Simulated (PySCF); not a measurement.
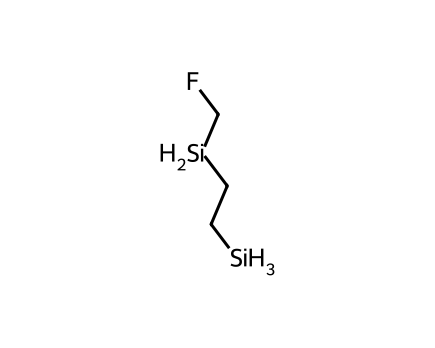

Source: calculation with PySCF.

Skeletal drawing of a molecule.

**Write the SMILES.**

FC[SiH2]CC[SiH3]

**Give the formula, hydrogens included.**

C3H11FSi2.

**An optimisation with PBE0-D3(BJ)/def2-SVP gave a structure of which point group?**

C1. Other conformers may differ.

Run time: the PBE0-D3(BJ)/def2-SVP geometry optimisation behind this (17 atoms in its input) took 67 s (wall time) on one thread (processor not recorded).
